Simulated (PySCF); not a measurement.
C3H8NOSi···C3H6O (doublet)

The calculation's input:

```
{"job": {"kind": "inter", "xc": "PBE0", "basis": "def2-SVP", "disp": "d3bj", "pairs": false}, "charge": 0, "multiplicity": 2, "parts": [{"atoms": "0-13", "charge": 0, "multiplicity": 2}, {"atoms": "14-23", "charge": 0, "multiplicity": 1}]}
C      2.487703     1.345221    -0.684647
N      1.969613     0.354197     0.206958
C      0.874593     0.012679     0.599644
Si    -0.964262     0.325894     0.545870
O     -1.742055    -0.953233    -0.059887
C     -1.782144    -2.286449     0.347462
H      1.701749     1.983745    -1.099938
H      3.011540     0.832477    -1.491765
H      3.209393     1.952079    -0.137142
H     -1.251363     0.576277     1.965692
H     -1.534146     1.329468    -0.350746
H     -2.000972    -2.358516     1.416232
H     -0.832625    -2.786152     0.144156
H     -2.577130    -2.782444    -0.212160
C      3.369155    -2.550580     0.911149
C      1.967327    -3.039381     1.150941
C      1.424855    -2.734717     2.524111
O      1.318407    -3.606310     0.306304
H      4.011255    -2.776518     1.757747
H      3.323950    -1.467951     0.790684
H      3.774572    -2.989871     0.003668
H      2.079109    -3.148010     3.288016
H      1.387612    -1.654304     2.650575
H      0.426134    -3.148016     2.636788
```

Run with:

```sh
OMP_NUM_THREADS=1 python cluster_run.py task.json out
```

Geometry: GFN2-xTB.

These are results of PySCF 2.14.0, PBE0-D3(BJ)/def2-SVP, SCF density, gas phase, not measurements.

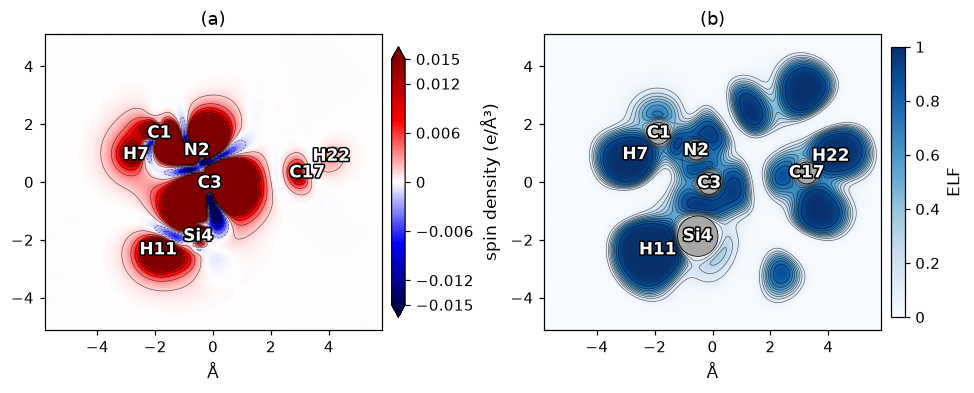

Figure 1. (a) spin density (α minus β); (b) electron localisation function on the plane of atoms N2, C3 and Si4. Grey discs cover the atomic cores in the ELF map.

Question: What do the fields say about this system?

Answer: The section cuts through C, N, Si and H sites. C–N (1.21 Å): the ELF peaks at about 0.90 between the atoms; a short, multiple covalent bond. C–Si (1.87 Å): the ELF peaks at about 0.95 between the atoms; a shared electron pair. C–H (1.09 Å): the ELF climbs to about 1 towards the hydrogen, as it does in any bond to H: a covalent bond by its length. The unpaired spin (1 electron) lies mostly on C3 (about 0.5), N2 (about 0.2) and Si4 (about 0.1), in electrons by Hirshfeld's partition.

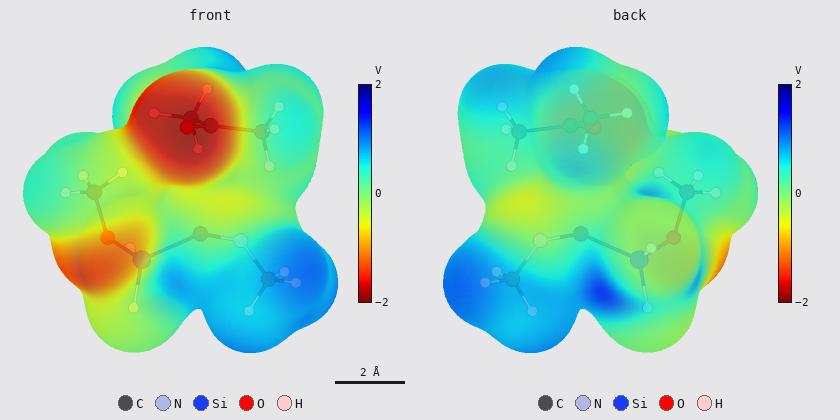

Figure 2. The electrostatic potential painted on the density surface at 0.002 e/bohr³, seen from the front and from behind; red is negative and blue positive.

Question: Describe the electrostatic potential map.

Answer: The most negative region (about −1.8 V) lies over O18, the most positive (about +1.2 V) over Si4. O18 is a likely acceptor of a hydrogen bond.

Run time: the PySCF run behind this (24 atoms in its input) took 2.3 min of wall time on one thread of Arm Neoverse V2, with a peak memory of 0.6 GiB. The host was shared, so the time is rough.
